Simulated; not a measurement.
# Thickness series of a ZrN/WSe2/HfN junction

Aim: the conductance of ZrN/WSe2/HfN junctions as the barrier thickens. The lower electrode is ZrN rock salt(111), the upper one HfN rock salt(111); the barrier is WSe2 2H layers (two layers in the relaxed core). In the first transport cell, after relaxation, the nearest pair of electrode and barrier is Zr–Se at 2.71 Å, along the normal, at the lower face and Hf–Se at 2.67 Å, along the normal, at the upper one. All share a net of side 3.253 Å, which strains the lower electrode by +0.0 %, the upper one by +1.6 % and the barrier by -1.4 %, against typed lattice constants near PBE's. The first steps treat the bulk electrodes alone.

Method: PBE+D3(BJ) DFT, plane waves, PAW files, in the first sound run; inputs show where later runs differ.

**1. Set-up**

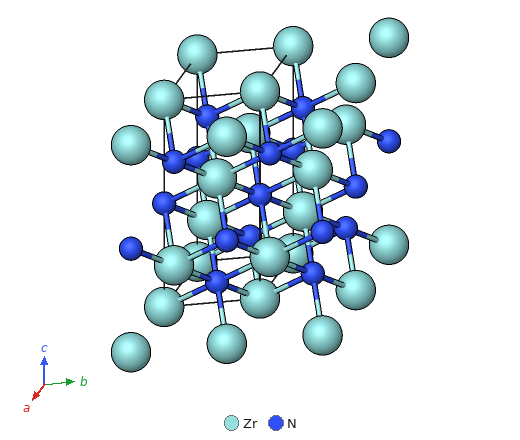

Start, viewed from a free direction; zirconium light teal, nitrogen blue. 2×2×1 cells are drawn. Bonds to atoms that aren't drawn are left out. Some periodic images of atoms are drawn too.

**2. Layer spacing of the electrode, electrode ZrN rock salt(111)**

The electrode is held to the junction's net and relaxed along the normal; its spacing is used for the ideal lead layers.

The input, input.yaml:

```yaml
crystal:
  lattice:
    - [3.253, 0.0, 0.0]
    - [-1.6265, 2.8171806385, 0.0]
    - [0.0, 0.0, 7.9669042219]
  atoms:
    - { symbol: Zr, position: [0.0, 0.0, 0.0] }
    - { symbol: "N", position: [0.3333333333, 0.6666666667, 0.1666666667] }
    - { symbol: Zr, position: [0.6666666667, 0.3333333333, 0.3333333333] }
    - { symbol: "N", position: [0.0, 0.0, 0.5] }
    - { symbol: Zr, position: [0.3333333333, 0.6666666667, 0.6666666667] }
    - { symbol: "N", position: [0.6666666667, 0.3333333333, 0.8333333333] }
kpoints:
  mp_grid: { grid: [12, 12, 4] }
scf:
  occupations: { method: fermi_dirac, width: 0.1 }
  max_iter: 150
hamiltonian:
  xc: pbe
  dispersion: d3bj
relax:
  f_tol: 0.01
  max_steps: 40
  cell: { fix: [a, b, angles] }
```

Run with:

```
$ dft run input.yaml --threads 4 --pin off --max-ram 10240MiB --backend cpu --events-out ev --progress --plain --runs-dir out
```

Numbers of over 12 decimals in the logs are rounded to 6 here.

What it wrote:

```text
Engine: dft, aarch64-unknown-linux-gnu
Pseudopotentials: kind: paw
Pseudopotential: Zr, paw, valence charge 12, recommended cutoff 420 eV (normal), Zr.paw
Pseudopotential: N, paw, valence charge 5, recommended cutoff 420 eV (normal), N.paw
Functional definition: PBE
  parameter kappa = 0.804
  parameter beta = 0.066725
  exchange = pbe_x(kappa = kappa, mu = beta*pi^2/3)
  correlation = pbe_c(beta = beta)
Crystal: 6 atoms, lattice volume = 73.011 Å³
Basis set: ecut = 420 eV, 1515 PW (Γ), exchange–correlation on 48×48×108 points (8 copies of the dense FFT grid, shifted against one another)
Bands: 32, of which v1, the nominal top of the filled ones, is band 26 counted from 1 (25 counted from 0)
Symmetry: 36 space group operations
Space group: R-3m (ITA 166), of the structure as read, at distance tolerance 4.2e-5 Å
k-points: 69 of 576
Non-local potential: Zr, projectors of the file, l = 0: 3, l = 1: 2, l = 2: 2, l = 3: 2
Non-local potential: N, projectors of the file, l = 0: 2, l = 1: 2, l = 2: 1
PAW form: soft (Blöchl's): semilocal exchange-correlation on the pseudo side does not see the compensation charge
PAW one-centre angular grid: Zr, 590 points (default); XC on 64 Gauss nodes
PAW one-centre angular grid: N, 110 points (default); XC on 64 Gauss nodes
Initial density: superposition of atomic densities (neutral atoms: chi_scale 0, normalization atom), corrected by the library's trained network
Initial wavefunctions: pseudopotential atomic-orbital guess
Functional: x = pbe(κ = 0.804, μ = 0.219515), c = pbe(β = 0.066725)
SCF iter   1: F=—  HF=-13716.500227 eV  |F-HF|=—  |Δ(HF+E_count)|=         —  Δρ=1.22e-3  dr2=1.19e-3  ethr=1.77e-3  ⟨swp⟩=4.6  Hψ=8368  notcnv=0
preconditioner: auto → Kerker (q_TF=auto, 2.570 Å⁻¹)  [metal: Δε(μ)=0.037 eV  Ē_g=17.380 eV  σ=0.100 eV  W_gap=0.09  n_scr=24 (ndim 8)  ℏωp=29.2 eV  f_vac=0.000  D(μ)=1.88/eV (n_scr^D=4)]
SCF iter   2: F=—  HF=-13716.498041 eV  |F-HF|=—  |Δ(HF+E_count)|=   2.19e-3  Δρ=4.34e-4  dr2=8.00e-5  ethr=2.34e-6  ⟨swp⟩=2.0  Hψ=4514  notcnv=0
SCF iter   3: F=—  HF=-13716.498103 eV  |F-HF|=—  |Δ(HF+E_count)|=   6.27e-5  Δρ=2.21e-4  dr2=2.21e-5  ethr=1.57e-7  ⟨swp⟩=2.1  Hψ=3212  notcnv=0
SCF iter   4: F=—  HF=-13716.498118 eV  |F-HF|=—  |Δ(HF+E_count)|=   1.45e-5  Δρ=3.71e-5  dr2=5.25e-7  ethr=4.34e-8  ⟨swp⟩=2.0  Hψ=3734  notcnv=0
SCF iter   5: F=—  HF=-13716.498118 eV  |F-HF|=—  |Δ(HF+E_count)|=   2.63e-7  Δρ=1.12e-5  dr2=1.02e-7  ethr=1.03e-9  ⟨swp⟩=2.0  Hψ=3887  notcnv=0
SCF iter   6: F=-13716.498118 eV  HF=-13716.498118 eV  |F-HF|=3.38e-10  |Δ(HF+E_count)|=   1.07e-8  Δρ=2.47e-6  dr2=2.98e-9  ethr=1.96e-10  ⟨swp⟩=3.7  Hψ=6160  notcnv=0
SCF 1 converged in 6 iterations: F = -13716.498118 eV  dr2 = 2.98e-9
  greatest PAW one-centre occupation: 0.995 electrons in one spin orbital (limit 2), on the Zr atom at site 4 (counted from 0), in its partial waves of l = 0
relax step   1: F+E_penalty+E_count = -13716.49811815 eV  Δ(F+E_penalty+E_count) = +0.000e0 eV  max|allowed force component| = 6.087e-27 eV/Å  Δτ_max = 0.0000 Å  P = -6.647 GPa  Ω = 73.011 Å³  fix = [a, b, alpha, beta, gamma]  reactions: a -6.628, b -6.628 GPa  (6 SCF iters, dr2 threshold 1.00e-7 eV, accepted)
Crystal: 6 atoms, lattice volume = 70.590 Å³
Basis set: ecut = 420 eV, 1369 PW (Γ), exchange–correlation on 48×48×108 points (8 copies of the dense FFT grid, shifted against one another)
Initial density: handed on by an earlier stage of this run
Initial wavefunctions: those handed on with the density
iter 1 solved again at ethr=4.01e-5 eV; its pass at ethr=3.10e-3 eV (dr2=2.05e-2 eV) is discarded
SCF iter   1: F=—  HF=-13716.504869 eV  |F-HF|=—  |Δ(HF+E_count)|=         —  Δρ=5.34e-3  dr2=2.08e-2  ethr=4.01e-5  ⟨swp⟩=1.3  Hψ=12117  notcnv=0
preconditioner: auto → Kerker (q_TF=auto, 2.584 Å⁻¹)  [metal: Δε(μ)=0.016 eV  Ē_g=17.520 eV  σ=0.100 eV  W_gap=0.04  n_scr=24 (ndim 8)  ℏωp=29.6 eV  f_vac=0.000  D(μ)=1.75/eV (n_scr^D=4)]
SCF iter   2: F=—  HF=-13716.500187 eV  |F-HF|=—  |Δ(HF+E_count)|=   4.68e-3  Δρ=1.42e-3  dr2=1.15e-3  ethr=4.01e-5  ⟨swp⟩=2.0  Hψ=3094  notcnv=0
SCF iter   3: F=—  HF=-13716.499992 eV  |F-HF|=—  |Δ(HF+E_count)|=   1.95e-4  Δρ=8.17e-4  dr2=4.20e-4  ethr=2.25e-6  ⟨swp⟩=1.0  Hψ=2208  notcnv=0
SCF iter   4: F=—  HF=-13716.499902 eV  |F-HF|=—  |Δ(HF+E_count)|=   8.97e-5  Δρ=1.15e-4  dr2=6.19e-6  ethr=8.23e-7  ⟨swp⟩=3.0  Hψ=4133  notcnv=0
SCF iter   5: F=-13716.499904 eV  HF=-13716.499904 eV  |F-HF|=3.98e-8  |Δ(HF+E_count)|=   1.09e-6  Δρ=1.73e-5  dr2=1.55e-7  ethr=1.18e-9  ⟨swp⟩=4.0  Hψ=7838  notcnv=0
SCF 2 converged in 5 iterations: F = -13716.499904 eV  dr2 = 1.55e-7
  greatest PAW one-centre occupation: 0.996 electrons in one spin orbital (limit 2), on the Zr atom at site 4 (counted from 0), in its partial waves of l = 0
relax step   2: F+E_penalty+E_count = -13716.49990359 eV  Δ(F+E_penalty+E_count) = -1.785e-3 eV  max|allowed force component| = 5.070e-27 eV/Å  Δτ_max = 0.0000 Å  P = +1.908 GPa  Ω = 70.590 Å³  energy of the carried Pulay correction = +5.563e-3 eV  fix = [a, b, alpha, beta, gamma]  (5 SCF iters, dr2 threshold 6.00e-7 eV, rejected (line search))
Crystal: 6 atoms, lattice volume = 71.870 Å³
Basis set: ecut = 420 eV, 1395 PW (Γ), exchange–correlation on 48×48×108 points (8 copies of the dense FFT grid, shifted against one another)
iter 1 solved again at ethr=1.25e-5 eV; its pass at ethr=3.10e-3 eV (dr2=6.39e-3 eV) is discarded
SCF iter   1: F=—  HF=-13716.527124 eV  |F-HF|=—  |Δ(HF+E_count)|=         —  Δρ=2.95e-3  dr2=6.55e-3  ethr=1.25e-5  ⟨swp⟩=1.2  Hψ=11198  notcnv=0
preconditioner: auto → Kerker (q_TF=auto, 2.577 Å⁻¹)  [metal: Δε(μ)=0.040 eV  Ē_g=17.430 eV  σ=0.100 eV  W_gap=0.10  n_scr=24 (ndim 8)  ℏωp=29.4 eV  f_vac=0.000  D(μ)=1.81/eV (n_scr^D=4)]
SCF iter   2: F=—  HF=-13716.525668 eV  |F-HF|=—  |Δ(HF+E_count)|=   1.46e-3  Δρ=7.67e-4  dr2=3.34e-4  ethr=1.25e-5  ⟨swp⟩=2.0  Hψ=3093  notcnv=0
SCF iter   3: F=—  HF=-13716.525614 eV  |F-HF|=—  |Δ(HF+E_count)|=   5.42e-5  Δρ=4.44e-4  dr2=1.26e-4  ethr=6.54e-7  ⟨swp⟩=1.0  Hψ=2208  notcnv=0
SCF iter   4: F=—  HF=-13716.525581 eV  |F-HF|=—  |Δ(HF+E_count)|=   3.29e-5  Δρ=6.08e-5  dr2=1.82e-6  ethr=2.46e-7  ⟨swp⟩=2.9  Hψ=4060  notcnv=0
SCF iter   5: F=—  HF=-13716.525588 eV  |F-HF|=—  |Δ(HF+E_count)|=   7.51e-6  Δρ=8.52e-6  dr2=4.15e-8  ethr=3.58e-9  ⟨swp⟩=2.0  Hψ=3336  notcnv=0
SCF iter   6: F=—  HF=-13716.525588 eV  |F-HF|=—  |Δ(HF+E_count)|=   1.86e-8  Δρ=2.58e-6  dr2=3.15e-9  ethr=8.13e-11  ⟨swp⟩=2.2  Hψ=3910  notcnv=0
SCF iter   7: F=-13716.525588 eV  HF=-13716.525588 eV  |F-HF|=1.27e-11  |Δ(HF+E_count)|=   1.38e-9  Δρ=2.68e-7  dr2=3.10e-11  ethr=1.00e-12  ⟨swp⟩=3.1  Hψ=9232  notcnv=0
SCF 3 converged in 7 iterations: F = -13716.525588 eV  dr2 = 3.10e-11
relax step   3: F+E_penalty+E_count = -13716.52558817 eV  Δ(F+E_penalty+E_count) = -2.747e-2 eV  max|allowed force component| = 8.613e-29 eV/Å  Δτ_max = 0.0000 Å  P = -2.795 GPa  Ω = 71.870 Å³  energy of the carried Pulay correction = +2.599e-3 eV  fix = [a, b, alpha, beta, gamma]  reactions: a -4.076, b -4.076 GPa  (7 SCF iters, accepted)
[...]
relax step   4: F+E_penalty+E_count = -13716.52571253 eV  Δ(F+E_penalty+E_count) = -1.244e-4 eV  max|allowed force component| = 3.258e-27 eV/Å  Δτ_max = 0.0000 Å  P = -2.650 GPa  Ω = 71.829 Å³  energy of the carried Pulay correction = +2.694e-3 eV  fix = [a, b, alpha, beta, gamma]  reactions: a -3.978, b -3.978 GPa  (3 SCF iters, dr2 threshold 1.37e-7 eV, accepted)
[...]
relax step   5: F+E_penalty+E_count = -13716.52336883 eV  Δ(F+E_penalty+E_count) = +2.344e-3 eV  max|allowed force component| = 2.602e-28 eV/Å  Δτ_max = 0.0000 Å  P = -2.701 GPa  Ω = 71.829 Å³  fix = [a, b, alpha, beta, gamma]  reactions: a -4.008, b -4.008 GPa  stress off target by 8.50e-2 GPa on what of the cell is left free  SCF on the basis re-selected at this cell (its energy is not comparable with the rows above)  (5 SCF iters)
[...]
relax step   6: F+E_penalty+E_count = -13716.52340663 eV  Δ(F+E_penalty+E_count) = -3.780e-5 eV  max|allowed force component| = 3.478e-27 eV/Å  Δτ_max = 0.0000 Å  P = -2.649 GPa  Ω = 71.814 Å³  energy of the carried Pulay correction = +3.395e-5 eV  fix = [a, b, alpha, beta, gamma]  reactions: a -3.974, b -3.974 GPa  (3 SCF iters, dr2 threshold 1.81e-8 eV, accepted)
iter 1 solved again at ethr=3.75e-8 eV; its pass at ethr=3.10e-3 eV (dr2=1.91e-5 eV) is discarded
SCF iter   1: F=—  HF=-13716.523381 eV  |F-HF|=—  |Δ(HF+E_count)|=         —  Δρ=5.06e-6  dr2=1.60e-8  ethr=3.75e-8  ⟨swp⟩=3.1  Hψ=15059  notcnv=0
SCF iter   2: F=—  HF=-13716.523387 eV  |F-HF|=—  |Δ(HF+E_count)|=   5.86e-6  Δρ=3.25e-6  dr2=7.29e-9  ethr=3.14e-11  ⟨swp⟩=2.0  Hψ=3749  notcnv=0
SCF iter   3: F=—  HF=-13716.523387 eV  |F-HF|=—  |Δ(HF+E_count)|=   1.78e-9  Δρ=9.83e-7  dr2=5.73e-10  ethr=1.43e-11  ⟨swp⟩=2.6  Hψ=3536  notcnv=0
SCF iter   4: F=-13716.523387 eV  HF=-13716.523387 eV  |F-HF|=1.46e-11  |Δ(HF+E_count)|=  7.28e-11  Δρ=4.44e-7  dr2=4.74e-11  ethr=1.00e-12  ⟨swp⟩=3.0  Hψ=8634  notcnv=0
SCF 7 converged in 4 iterations: F = -13716.523387 eV  dr2 = 4.74e-11
relax step   7: F+E_penalty+E_count = -13716.52338671 eV  Δ(F+E_penalty+E_count) = +1.993e-5 eV  max|allowed force component| = 3.651e-28 eV/Å  Δτ_max = 0.0000 Å  P = -2.650 GPa  Ω = 71.814 Å³  fix = [a, b, alpha, beta, gamma]  reactions: a -3.974, b -3.974 GPa  stress off target by 5.90e-4 GPa on what of the cell is left free  SCF on the basis re-selected at this cell (its energy is not comparable with the rows above)  (4 SCF iters)
basis re-selected at this cell: Δ(F+E_penalty+E_count) = +1.993e-5 eV, ΔP = -0.000 GPa vs the last step (what re-selecting the basis moved, of the pressure what is left beyond the Pulay correction that the steps carried, after the strain that the cell walked since its last selection, with what the two solves' SCF thresholds leave and, on support functions, any second-order correction that the steps lacked; it is no m [...]
SCF converged after 4 iterations
Free energy (F): -13716.523387 eV
Harris-Foulkes:  -13716.523387 eV  (|F-HF|=1.46e-11)
Internal energy: -13716.462650 eV  (E = F + TS)
E sigma→0 (E₀):  -13716.493018 eV
Entropy (-TS):   -0.060736 eV (-10.123 meV/atom)
Fermi energy:    17.801545 eV
--- Per-component energies (eV) ---
  E_band       = -71.646595
  E_kinetic    = 1404.310436
  E_local      = -1857.141683  (includes V_loc(G=0)·N_el)
  E_nonlocal   = 369.566050
  E_hartree    = 559.805664
  E_xc         = -673.340603
  E_vxc        = -812.964973  (∫ρ·V_xc dr)
  E_paw        = -9241.413446  (= ΣΔE_a)
  E_vpaw       = -295.028089  (= ΣTr[D̂ρ^β])
  E_aug_tail   = 0.000352  (compensation charges beyond the density's cutoff)
  E_ewald      = -4275.675098
  E_disp       = -2.574321  (pairwise vdW)
  E_smearing   = -0.060736  (= −TS)
  E_closure    = -0.000000  (closes the sum)
  Σ components = -13716.523387   (vs F -13716.523387, Δ=0.00e0)
--- Forces (eV/Å), atoms counted from 1 ---
  atom   1  Zr     0.00000000     0.00000000     0.00000000
  atom   2  N      0.00000000     0.00000000     0.00000000
  atom   3  Zr     0.00000000     0.00000000     0.00000000
  atom   4  N     -0.00000000    -0.00000000     0.00000000
  atom   5  Zr     0.00000000     0.00000000     0.00000000
  atom   6  N      0.00000000     0.00000000     0.00000000
  max |Σ_I F_I| component: 4.12e-28 eV/Å
--- Stress (GPa, compression-positive) ---
       -3.974149      -0.000000       0.000000
       -0.000000      -3.974149       0.000000
       -0.000000       0.000000      -0.000590
  P = ⅓ Tr σ = -2.6496 GPa (-26.496 kbar)
--- Relaxed structure (5 steps of the walk, 4 accepted, 2 SCFs on fresh bases) ---
  F+E_penalty+E_count = -13716.52338671 eV   max|allowed force component| = 3.651e-28 eV/Å   (the final SCF, on the basis selected at the relaxed cell)
  cell:  # Å, volume = 71.8139 Å³
    - [3.253000, 0, 0]
    - [-1.626500, 2.817181, 0]
    - [0, 0, 7.836275]
  atoms:
    - { symbol: Zr, position: [0, 0, 0] }
    - { symbol: N, position: [0.333333, 0.666667, 0.166667] }
    - { symbol: Zr, position: [0.666667, 0.333333, 0.333333] }
    - { symbol: N, position: [0, 0, 0.500000] }
    - { symbol: Zr, position: [0.333333, 0.666667, 0.666667] }
    - { symbol: N, position: [0.666667, 0.333333, 0.833333] }
```

Wall time 15 s (4 threads of Arm Neoverse V1, shared host); peak memory 0.55 GiB.

This run has no spin polarisation although its electron count is odd.

The steps of the relaxation:

```tsv
step	energy less that of the first step (eV)	largest force component (eV/Å)	pressure (GPa)	volume (Å³)
1	0.0000	0.0000	-6.65	73.01
2	-0.0018	0.0000	1.91	70.59
3	-0.0275	0.0000	-2.80	71.87
4	-0.0276	0.0000	-2.65	71.83
5*	-0.0253	0.0000	-2.70	71.83
6	-0.0253	0.0000	-2.65	71.81
7*	-0.0253	0.0000	-2.65	71.81
```

Relaxation steps marked * repeat the geometry before them on a plane-wave basis chosen anew for their cell, so energy and pressure can jump there. Relaxation step 2 was tried and not accepted.

Forces are held to the 36 operations that the run works with; a distortion that breaks them can't arise in this run.

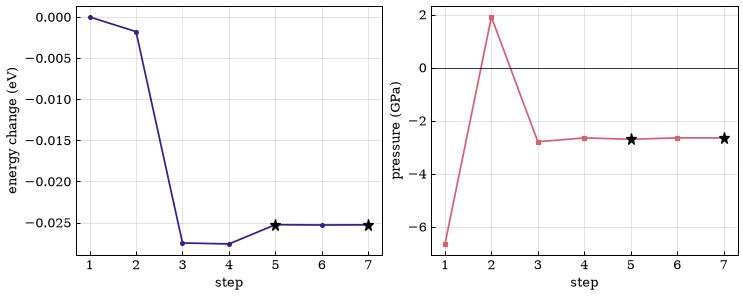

Energy and pressure along the relaxation. Stars mark steps on a basis chosen anew.

```tsv
cell as run	before	after	change
a (Å)	3.253	3.253	-0.0 %
b (Å)	3.253	3.253	-0.0 %
c (Å)	7.967	7.836	-1.6 %
volume (Å³/atom)	12.17	11.97	-1.6 %
```

The relaxed structure:

```xyz
6
Lattice="3.2530 0.0000 0.0000 -1.6265 2.8172 0.0000 0.0000 0.0000 7.8363" Properties=species:S:1:pos:R:3 pbc="T T T"
Zr    0.0000    0.0000    0.0000
N     0.0000    1.8781    1.3060
Zr    1.6265    0.9391    2.6121
N     0.0000    0.0000    3.9181
Zr    0.0000    1.8781    5.2242
N     1.6265    0.9391    6.5302
```

This step gave:

| Item | Value |
| --- | --- |
| free energy | -13716.5234 eV |
| Fermi energy | 17.80 eV |
| pressure | -2.650 GPa |

(Part 1 of 6 ends here.)

[Logs are printed without paths, hosts, clocks, repeated set-up lines and the standing remarks that a program may print on its own settings, such as how far it seeks lower states.]

[Hosts, paths, dates, database ids (printed as entryN), source tags and the programs' standing remarks are cut or masked in the printed files.]
